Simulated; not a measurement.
**Mo2NCl2 MXene monolayer in a perpendicular field**

Wanted: the out-of-plane response of the Mo2NCl2 MXene monolayer. A positive field points along +c.

Method: plane-wave DFT, PBE-D3(BJ), built-in PAW.

## (1) Starting point

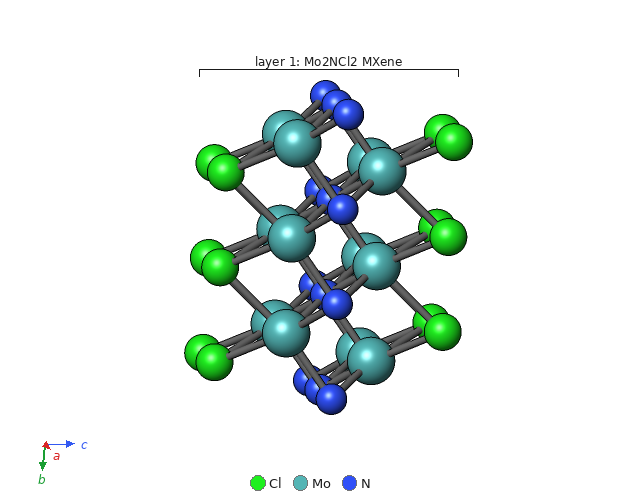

The cell as given, from the side, with the c axis across the page (chlorine green, molybdenum teal, nitrogen blue). 2×3×1 cells are drawn. Some periodic images of atoms are drawn too.

The cell holds 5 atoms: 2 Cl, 2 Mo and 1 N. Cell: a = 2.953 Å, b = 2.953 Å, c = 42.426 Å, α = 90.0°, β = 90.0°, γ = 120.0°. Vacuum lies along c.

## (2) Relaxation

The starting cell is a guess, so the in-plane lattice and the atoms are relaxed first, with the slab cut off from its images along the normal.

File input.yaml:

```yaml
crystal:
  lattice:
    - [2.953236, 0.0, 0.0]
    - [-1.476618, 2.5575773994, 0.0]
    - [0.0, 0.0, 42.4256123625]
  atoms:
    - { symbol: Cl, position: [0.3333333333, 0.6666666667, 0.4325217476] }
    - { symbol: Mo, position: [0.6666666667, 0.3333333333, 0.4725338497], spin: 1.0 }
    - { symbol: "N", position: [0.0, 0.0, 0.5] }
    - { symbol: Mo, position: [0.3333333333, 0.6666666667, 0.5274661503], spin: 1.0 }
    - { symbol: Cl, position: [0.6666666667, 0.3333333333, 0.5674782524] }
  periodic: [true, true, false]
magnetization:
  spin_polarized: true
kpoints:
  mp_grid: { grid: [12, 12, 1] }
hamiltonian:
  xc: pbe
  dispersion: d3bj
scf:
  occupations: { method: fermi_dirac, width: 0.05 }
  convergence: { dr2_threshold: 1.0e-09 }
relax:
  f_tol: 0.004
  max_steps: 90
  cell: {}
output:
  write_potential: true
  write_density: true
  volumetric_format: npy
```

Command:

```sh
> dft run input.yaml --threads 2 --pin off --max-ram 3072MiB --backend cpu --events-out ev --progress --plain --runs-dir out
```

Numbers of over 12 decimals in the logs are rounded to 6 here.

Log:

```text
Warning: relax.cell: scf.convergence.dr2_threshold = 1e-9 eV is looser than the 2.021877654e-10 eV advised for a relaxation that steers and ends on the stress (1e-10 eV for each atom of the cell: 5, times the square of relax.cell.stress_2d_tol = 0.05 N/m over 15.7 Å (the atoms' height at the walk's start and 5 Å past either face), 3.180e-2 GPa, over a crystal's default 0.05). What an SCF threshold leaves in a stress goes as its square root, and in the free energy as the threshold itself, and one threshold admits the most on a small cell: [figures from the program's tests cut] Set scf.convergence.dr2_threshold to 2.021877654e-10 eV or tighter. [rest of the remark cut]
Engine: dft, x86_64-unknown-linux-gnu
Pseudopotentials: kind: paw
Pseudopotential: Cl, paw, valence charge 7, recommended cutoff 420 eV (normal), Cl.paw
Pseudopotential: Mo, paw, valence charge 14, recommended cutoff 420 eV (normal), Mo.paw
Pseudopotential: N, paw, valence charge 5, recommended cutoff 420 eV (normal), N.paw
Functional definition: PBE
  parameter kappa = 0.804
  parameter beta = 0.066725
  exchange = pbe_x(kappa = kappa, mu = beta*pi^2/3)
  correlation = pbe_c(beta = beta)
Crystal: 5 atoms, lattice volume = 320.446 Å³
Basis set: ecut = 420 eV, 6141 PW (Γ), exchange–correlation on 40×40×576 points (8 copies of the dense FFT grid, shifted against one another)
Bands: 30, of which v1, the nominal top of the filled ones, is band 24 counted from 1 (23 counted from 0)
Symmetry: 12 space group operations
Space group: P-3m1 (ITA 164), of the structure as read, at distance tolerance 6.8e-5 Å
Magnetic group: BNS 164.85 (UNI 1315), of the structure as read, at distance tolerance 6.8e-5 Å
k-points: 19 of 144
Non-local potential: Cl, projectors of the file, l = 0: 2, l = 1: 2, l = 2: 2
Non-local potential: Mo, projectors of the file, l = 0: 3, l = 1: 2, l = 2: 2, l = 3: 1
Non-local potential: N, projectors of the file, l = 0: 2, l = 1: 2, l = 2: 1
PAW form: soft (Blöchl's): semilocal exchange-correlation on the pseudo side does not see the compensation charge
PAW one-centre angular grid: Cl, 110 points (default); XC on 64 Gauss nodes
PAW one-centre angular grid: Mo, 590 points (default); XC on 64 Gauss nodes
PAW one-centre angular grid: N, 110 points (default); XC on 64 Gauss nodes
Initial density: superposition of atomic densities (neutral atoms: chi_scale 0, normalization atom)
Starting moments: Σ|m| = 2 μB on 2 of 5 sites
Initial wavefunctions: pseudopotential atomic-orbital guess
Functional: x = pbe(κ = 0.804, μ = 0.219515), c = pbe(β = 0.066725)
SCF iter   1: F=—  HF=-12461.858474 eV  |F-HF|=—  |Δ(HF+E_count)|=         —  Δρ=3.35e-2 (↑3.35e-2 ↓2.94e-2)  dr2=1.81e1  dr2_m=9.13e-2  M=1.089 μB ∫|m|=1.105 μB  β_m=0.30  ethr=3.10e-3  ⟨swp⟩=17.6  Hψ=10159  notcnv=0
Mixer restart at iter 1: flushing history
preconditioner: auto → LDOS  [metal: Δε(μ)=0.044 eV  Ē_g=10.607 eV  σ=0.050 eV  W_gap=0.21  n_scr=26 (ndim 8)  ℏωp=11.5 eV  f_vac=0.778  D(μ)=3.44/eV (n_scr^D=18)]
spin=Collinear: LDOS preconditioning applied to the charge; magnetization (m = ρ↑ − ρ↓) channel mixes plain (no charge-response kernel on spin).
SCF iter   2: F=—  HF=-12459.110299 eV  |F-HF|=—  |Δ(HF+E_count)|=    2.75e0  Δρ=2.32e-2 (↑2.32e-2 ↓2.05e-2)  dr2=9.05e0  dr2_m=5.38e-2  M=1.013 μB ∫|m|=1.027 μB  β_m=0.61  ethr=3.10e-3  ⟨swp⟩=3.2  Hψ=2521  notcnv=0  defer=28
SCF iter   3: F=—  HF=-12456.967783 eV  |F-HF|=—  |Δ(HF+E_count)|=    2.14e0  Δρ=3.68e-3 (↑3.24e-3 ↓3.68e-3)  dr2=1.14e-1  dr2_m=1.18e-2  M=0.661 μB ∫|m|=0.673 μB  β_m=0.62  ethr=3.10e-3  ⟨swp⟩=5.0  Hψ=3365  notcnv=0  defer=28
SCF iter   4: F=—  HF=-12457.059405 eV  |F-HF|=—  |Δ(HF+E_count)|=         —  Δρ=4.35e-3 (↑3.67e-3 ↓4.35e-3)  dr2=2.43e-2  dr2_m=4.39e-2  M=0.211 μB ∫|m|=0.228 μB  β_m=0.62  ethr=2.43e-4  ⟨swp⟩=5.1  Hψ=3150  notcnv=0  defer=13
SCF iter   5: F=—  HF=-12457.058053 eV  |F-HF|=—  |Δ(HF+E_count)|=   1.35e-3  Δρ=2.18e-3 (↑1.99e-3 ↓2.18e-3)  dr2=2.59e-3  dr2_m=1.24e-2  M=0.127 μB ∫|m|=0.138 μB  β_m=0.81  ethr=5.16e-5  ⟨swp⟩=3.8  Hψ=2680  notcnv=0  defer=13
SCF iter   6: F=—  HF=-12457.058457 eV  |F-HF|=—  |Δ(HF+E_count)|=   4.04e-4  Δρ=3.78e-4 (↑3.40e-4 ↓3.78e-4)  dr2=3.15e-4  dr2_m=3.01e-4  M=0.026 μB ∫|m|=0.030 μB  β_m=0.80  ethr=5.51e-6  ⟨swp⟩=3.5  Hψ=2944  notcnv=0  defer=13
SCF iter   7: F=—  HF=-12457.058507 eV  |F-HF|=—  |Δ(HF+E_count)|=   4.99e-5  Δρ=1.19e-4 (↑1.19e-4 ↓1.09e-4)  dr2=7.99e-5  dr2_m=2.83e-5  M=0.009 μB ∫|m|=0.011 μB  β_m=0.77  ethr=6.70e-7  ⟨swp⟩=3.4  Hψ=2828  notcnv=0  defer=13
SCF iter   8: F=—  HF=-12457.058537 eV  |F-HF|=—  |Δ(HF+E_count)|=   3.00e-5  Δρ=4.29e-5 (↑4.29e-5 ↓3.12e-5)  dr2=8.65e-6  dr2_m=2.78e-6  M=0.003 μB ∫|m|=0.003 μB  β_m=0.76  ethr=1.70e-7  ⟨swp⟩=3.2  Hψ=2429  notcnv=0  defer=13
SCF iter   9: F=—  HF=-12457.058540 eV  |F-HF|=—  |Δ(HF+E_count)|=   3.38e-6  Δρ=1.11e-5 (↑8.87e-6 ↓1.11e-5)  dr2=1.52e-7  dr2_m=2.53e-7  M=0.000 μB ∫|m|=0.001 μB  β_m=0.81  ethr=1.84e-8  ⟨swp⟩=3.9  Hψ=2979  notcnv=0  defer=13
SCF iter  10: F=—  HF=-12457.058541 eV  |F-HF|=—  |Δ(HF+E_count)|=   7.12e-7  Δρ=3.20e-6 (↑3.20e-6 ↓3.10e-6)  dr2=9.64e-9  dr2_m=2.74e-8  M=0.000 μB ∫|m|=0.000 μB  β_m=0.91  ethr=3.23e-10  ⟨swp⟩=3.9  Hψ=3082  notcnv=0  defer=13
SCF iter  11: F=—  HF=-12457.058541 eV  |F-HF|=—  |Δ(HF+E_count)|=   8.65e-8  Δρ=6.49e-7 (↑6.24e-7 ↓6.49e-7)  dr2=6.77e-10  dr2_m=9.57e-10  M=0.000 μB ∫|m|=0.000 μB  β_m=0.93  ethr=2.05e-11  ⟨swp⟩=3.6  Hψ=2983  notcnv=0  defer=13
SCF iter  12: F=—  HF=-12457.058541 eV  |F-HF|=—  |Δ(HF+E_count)|=   9.27e-9  Δρ=1.56e-7 (↑1.08e-7 ↓1.56e-7)  dr2=6.56e-11  dr2_m=3.30e-11  M=-0.000 μB ∫|m|=0.000 μB  β_m=0.90  ethr=1.44e-12  ⟨swp⟩=3.4  Hψ=2839  notcnv=0  defer=13
SCF iter  13: F=-12457.058541 eV  HF=-12457.058541 eV  |F-HF|=2.09e-10  |Δ(HF+E_count)|=   1.96e-9  Δρ=4.34e-8 (↑4.34e-8 ↓3.51e-8)  dr2=6.69e-12  dr2_m=2.74e-12  M=-0.000 μB ∫|m|=0.000 μB  ethr=1.00e-12  ⟨swp⟩=9.1  Hψ=9074  notcnv=0
WARN: the starting moments were not kept: the SCF closed with an absolute magnetisation of 2.8e-6 μB, where they sum to 2 μB in size (2 sites). That is at most 0.1 of that sum. Measured as dr2_m measures the in/out step, that magnetisation stands 1.0e-12 eV from none, at or under the dr2_threshold of 1.0e-9 eV: it is no larger than a step whose dr2_m would equal this threshold. The system may hold no moment; this SCF [...]
SCF 1 converged in 13 iterations: F = -12457.058541 eV  dr2 = 6.69e-12
  greatest PAW one-centre occupation: 0.998 electrons in one spin orbital (limit 2), on the Mo atom at site 3 (counted from 0), in its partial waves of l = 0
[...]
SCF 3 converged in 11 iterations: F = -12458.014004 eV  dr2 = 2.59e-11
relax step   3: F+E_penalty+E_count = -12458.01400443 eV  Δ(F+E_penalty+E_count) = -7.795e-2 eV  max|allowed force component| = 3.031e-1 eV/Å  Δτ_max = 0.1223 Å  P = +1.108 N/m  Ω = 321.627 Å³  energy of the carried Pulay correction = -2.363e-4 eV  fix = [c, alpha, beta]  reactions: c +0.000 N/m  (11 SCF iters, accepted)
[...]
relax step   4: F+E_penalty+E_count = -12458.01917593 eV  Δ(F+E_penalty+E_count) = -5.172e-3 eV  max|allowed force component| = 1.283e-1 eV/Å  Δτ_max = 0.0134 Å  P = +0.064 N/m  Ω = 322.287 Å³  energy of the carried Pulay correction = -3.679e-4 eV  fix = [c, alpha, beta]  reactions: c +0.000 N/m  (9 SCF iters, accepted)
[...]
relax step   5: F+E_penalty+E_count = -12458.02015553 eV  Δ(F+E_penalty+E_count) = -9.796e-4 eV  max|allowed force component| = 3.725e-2 eV/Å  Δτ_max = 0.0094 Å  P = +0.169 N/m  Ω = 321.773 Å³  energy of the carried Pulay correction = -2.653e-4 eV  fix = [c, alpha, beta]  reactions: c +0.000 N/m  (8 SCF iters, accepted)
[...]
relax step   6: F+E_penalty+E_count = -12458.02024419 eV  Δ(F+E_penalty+E_count) = -8.866e-5 eV  max|allowed force component| = 2.418e-4 eV/Å  Δτ_max = 0.0020 Å  P = +0.009 N/m  Ω = 322.076 Å³  energy of the carried Pulay correction = -3.258e-4 eV  fix = [c, alpha, beta]  reactions: c +0.000 N/m  (8 SCF iters, accepted)
Initial wavefunctions: pseudopotential atomic-orbital guess (no wavefunctions were taken with the density)
iter 1 solved again at ethr=1.13e-7 eV; its pass at ethr=3.10e-3 eV (dr2=5.32e-5 eV) is discarded
SCF iter   1: F=—  HF=-12458.020039 eV  |F-HF|=—  |Δ(HF+E_count)|=         —  Δρ=1.50e-5 (↑1.50e-5 ↓1.50e-5)  dr2=9.51e-8  dr2_m=1.59e-11  M=-0.000 μB ∫|m|=0.000 μB  β_m=0.65  ethr=1.13e-7  ⟨swp⟩=6.8  Hψ=15608  notcnv=0
preconditioner: auto → LDOS  [metal: Δε(μ)=0.067 eV  Ē_g=8.872 eV  σ=0.050 eV  W_gap=0.30  n_scr=22 (ndim 8)  ℏωp=11.5 eV  f_vac=0.766  D(μ)=3.83/eV (n_scr^D=18)]
spin=Collinear: LDOS preconditioning applied to the charge; magnetization (m = ρ↑ − ρ↓) channel mixes plain (no charge-response kernel on spin).
SCF iter   2: F=—  HF=-12458.020485 eV  |F-HF|=—  |Δ(HF+E_count)|=   4.46e-4  Δρ=5.25e-6 (↑5.25e-6 ↓5.25e-6)  dr2=1.31e-8  dr2_m=6.57e-12  M=-0.000 μB ∫|m|=0.000 μB  β_m=0.59  ethr=2.02e-10  ⟨swp⟩=4.9  Hψ=3642  notcnv=0
SCF iter   3: F=—  HF=-12458.020550 eV  |F-HF|=—  |Δ(HF+E_count)|=   6.52e-5  Δρ=1.40e-6 (↑1.40e-6 ↓1.40e-6)  dr2=1.27e-9  dr2_m=2.06e-12  M=-0.000 μB ∫|m|=0.000 μB  β_m=0.70  ethr=2.78e-11  ⟨swp⟩=4.4  Hψ=2801  notcnv=0
SCF iter   4: F=-12458.020563 eV  HF=-12458.020563 eV  |F-HF|=8.85e-8  |Δ(HF+E_count)|=   1.25e-5  Δρ=6.95e-8 (↑6.84e-8 ↓6.95e-8)  dr2=4.80e-11  dr2_m=2.86e-13  M=-0.000 μB ∫|m|=0.000 μB  ethr=2.13e-12  ⟨swp⟩=13.9  Hψ=11010  notcnv=0
the starting moments were not kept: the SCF closed with an absolute magnetisation of 2.6e-6 μB, where they sum to 2 μB in size (2 sites). That is at most 0.1 of that sum. Measured as dr2_m measures the in/out step, that magnetisation stands 9.9e-13 eV from none, at or under the dr2_threshold of 1.0e-9 eV: it is no larger than a step whose dr2_m would equal this threshold.
SCF 7 converged in 4 iterations: F = -12458.020563 eV  dr2 = 4.80e-11
relax step   7: F+E_penalty+E_count = -12458.02056278 eV  Δ(F+E_penalty+E_count) = -3.186e-4 eV  max|allowed force component| = 2.341e-4 eV/Å  Δτ_max = 0.0000 Å  P = +0.013 N/m  Ω = 322.076 Å³  fix = [c, alpha, beta]  reactions: c +0.000 N/m  stress off target by 1.29e-2 N/m on what of the cell is left free  SCF on the basis re-selected at this cell (its energy is not comparable with the rows above)  (4 SCF iters)
basis re-selected at this cell: Δ(F+E_penalty+E_count) = -3.186e-4 eV, ΔP = +0.003 N/m vs the last step (what re-selecting the basis moved, of the pressure what is left beyond the Pulay correction that the steps carried, after the strain that the cell walked since its last selection, with what the two solves' SCF thresholds leave and, on support functions, any second-order correction that the steps lacked; it is no m [...]
WARN: The input density's exchange-correlation potential varies sharply where the density is thin. Do not read a vacuum level from v_tot or v_xc, or from such a field of the output density. On a cell that repeats whose density bears no net charge and no dipole along the vacuum's axis use v_es (v_loc + v_h of the components); under efield.dipole_correction with no amplitude use v_es + v_field, which holds any external [...]
SCF converged after 4 iterations
Magnetization: -0.0000 μB (23.5000 up, 23.5000 down)
Absolute magnetization: 0.0000 μB (∫|ρ↑−ρ↓|, with the PAW one-centre terms)
Spin contamination: 0.0000 ħ² per cell (⟨S²⟩ above its minimum at these occupations)
Per-site moments (μB) at R_I (Å): [(-5.600598044966969e-8, 1.030829), (-7.905681290081195e-7, 0.903341), (-3.3002016718436065e-9, 0.903341), (-7.905681290670915e-7, 0.903341), (-5.60059804564833e-8, 1.030829)]
Free energy (F): -12458.020563 eV
Harris-Foulkes:  -12458.020563 eV  (|F-HF|=8.85e-8)
Internal energy: -12457.989783 eV  (E = F + TS)
E sigma→0 (E₀):  -12458.005173 eV
Entropy (-TS):   -0.030780 eV (-6.156 meV/atom)
Fermi energy:    -4.261508 eV
--- Per-component energies (eV) ---
  E_band       = -1094.177469
  E_kinetic    = 1341.269576
  E_local      = -218163.385774  (includes V_loc(G=0)·N_el)
  E_nonlocal   = 389.435757
  E_hartree    = 108209.380319
  E_xc         = -642.356270
  E_vxc        = -780.173924  (∫ρ·V_xc dr)
  E_paw        = -7848.112689  (= ΣΔE_a)
  E_vpaw       = -300.084314  (= ΣTr[D̂ρ^β])
  E_aug_tail   = 0.000354  (compensation charges beyond the density's cutoff)
  E_ewald      = 104257.534331
  E_disp       = -1.755388  (pairwise vdW)
  E_smearing   = -0.030780  (= −TS)
  E_closure    = 0.000000  (closes the sum)
  Σ components = -12458.020563   (vs F -12458.020563, Δ=0.00e0)
--- Forces (eV/Å), atoms counted from 1 ---
  atom   1  Cl     0.00000000     0.00000000    -0.00023407
  atom   2  Mo     0.00000000     0.00000000    -0.00015266
  atom   3  N      0.00000000     0.00000000     0.00000000
  atom   4  Mo     0.00000000     0.00000000     0.00015266
  atom   5  Cl     0.00000000     0.00000000     0.00023407
  max |Σ_I F_I| component: 6.94e-18 eV/Å
--- 2D stress c σ (N/m, compression-positive) ---
        0.012859       0.000000       0.000000
        0.000000       0.012859      -0.000000
        0.000000      -0.000000       0.000000
  P = ½ c Tr σ = 0.0129 N/m
--- Band table (eV; the first three rows and the last of 38) ---
  k-point 0 ↑: bands = [... 20 lower, -6.4858, -5.5136, -5.5136, -4.7873, -4.4847, -4.4847, -3.7797, -3.7797, ... 2 higher]
  k-point 1 ↑: bands = [... 20 lower, -6.7668, -5.6857, -5.3540, -4.7281, -4.5129, -4.3232, -3.7183, -3.6074, ... 2 higher]
  k-point 2 ↑: bands = [... 20 lower, -7.1019, -6.0491, -4.9908, -4.7751, -4.6438, -3.9963, -3.5348, -2.9204, ... 2 higher]
  k-point 18 ↓: bands = [... 20 lower, -5.3710, -4.6638, -4.5577, -4.5577, -3.3322, -3.3322, -2.1866, -1.4207, ... 2 higher]
  the weakly bound empty levels are not read free of the cell's end (no_gap_told)
--- Relaxed structure (6 steps of the walk, 6 accepted, 1 SCFs on fresh bases) ---
  F+E_penalty+E_count = -12458.02056278 eV   max|allowed force component| = 2.341e-4 eV/Å   (the final SCF, on the basis selected at the relaxed cell)
  cell:  # Å, volume = 322.0756 Å³
    - [2.960735, 0, 0]
    - [-1.480367, 2.564072, 0]
    - [0, 0, 42.4256123625]
  atoms:
    - { symbol: Cl, position: [0.333333, 0.666667, 0.424769] }
    - { symbol: Mo, position: [0.666667, 0.333333, 0.467735] }
    - { symbol: N, position: [0, 0, 0.5] }
    - { symbol: Mo, position: [0.333333, 0.666667, 0.532265] }
    - { symbol: Cl, position: [0.666667, 0.333333, 0.575231] }
```

It took 4.2 min on 2 threads of AMD EPYC (Zen 3), shared host; peak memory 0.77 GiB.

Relaxation path:

| step | energy less that of the first step (eV) | largest force component (eV/Å) | volume (Å³) |
| --- | --- | --- | --- |
| 1 | 0.0000 | 2.0655 | 320.45 |
| 2 | -0.8775 | 0.4737 | 329.96 |
| 3 | -0.9555 | 0.3031 | 321.63 |
| 4 | -0.9606 | 0.1283 | 322.29 |
| 5 | -0.9616 | 0.0373 | 321.77 |
| 6 | -0.9617 | 0.0002 | 322.08 |
| 7* | -0.9620 | 0.0002 | 322.08 |

Relaxation steps marked * repeat the geometry before them on a plane-wave basis chosen anew for their cell, so energy and pressure can jump there.

The run keeps the 12 symmetry operations that it works with, so distortions that break them were not tested.

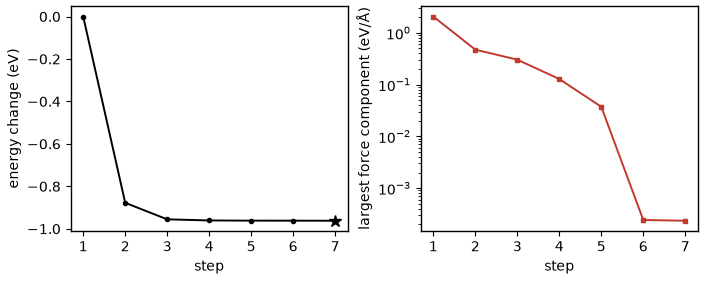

Energy and largest force along the relaxation. Stars mark steps on a basis chosen anew.

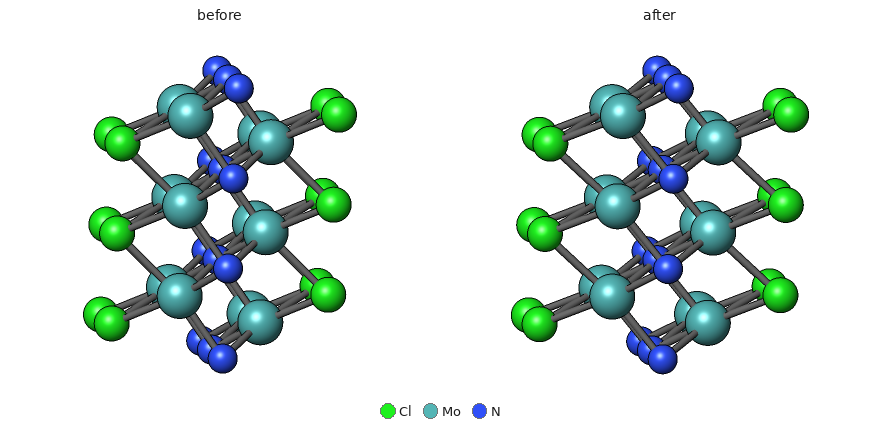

The structure before and after the relaxation, drawn at the same scale.

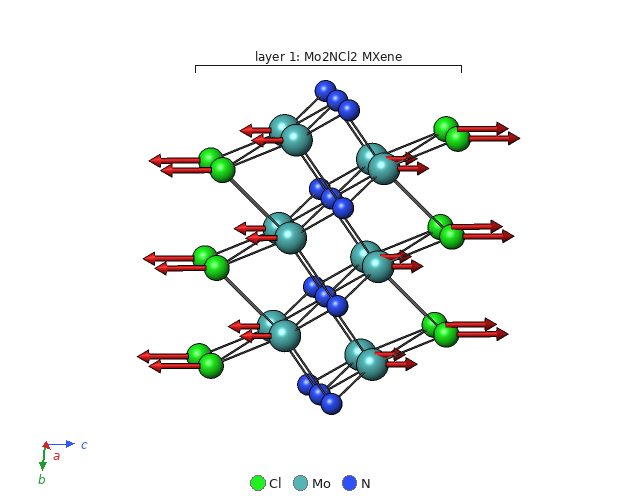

Displacements in the relaxation, exaggerated, measured against the changing cell; the longest in the cell stands for 0.33 Å. 2×3×1 cells are drawn. Some periodic images of atoms are drawn too.

| cell as run | before | after | change |
| --- | --- | --- | --- |
| a (Å) | 2.953 | 2.961 | +0.3 % |
| b (Å) | 2.953 | 2.961 | +0.3 % |

The atoms that moved most (Å, along periodic axes as changes of fractional coordinates times the final cell, across vacuum about the mean position):

| atom | dx | dy | dz | length |
| --- | --- | --- | --- | --- |
| Cl5 | 0.000 | 0.000 | 0.329 | 0.329 |
| Cl1 | 0.000 | 0.000 | -0.329 | 0.329 |
| Mo4 | 0.000 | 0.000 | 0.204 | 0.204 |
| Mo2 | 0.000 | 0.000 | -0.204 | 0.204 |

The relaxed structure:

```xyz
5
Lattice="2.9607 0.0000 0.0000 -1.4804 2.5641 0.0000 0.0000 0.0000 42.4256" Properties=species:S:1:pos:R:3
Cl    0.0000    1.7094   18.0211
Mo    1.4804    0.8547   19.8440
N     0.0000    0.0000   21.2128
Mo    0.0000    1.7094   22.5817
Cl    1.4804    0.8547   24.4045
```

This step gave:

```yaml
energy_at_zero_smearing: -12458.0052 eV
```

The lattice constant a goes from 2.953 to 2.961 Å.

[end of part 1 of 2]

[Logs are printed without paths, hosts, clocks, repeated set-up lines and the standing remarks that a program may print on its own settings, such as how far it seeks lower states.]

[Hosts, paths, dates, database ids (printed as entryN), source tags and the programs' standing remarks are cut or masked in the printed files.]

[Maps of the electrostatic potential energy from the program leave out the sawtooth potential of an applied field or a dipole correction, so their vacuum need not be flat; planar profiles and work functions include it.]
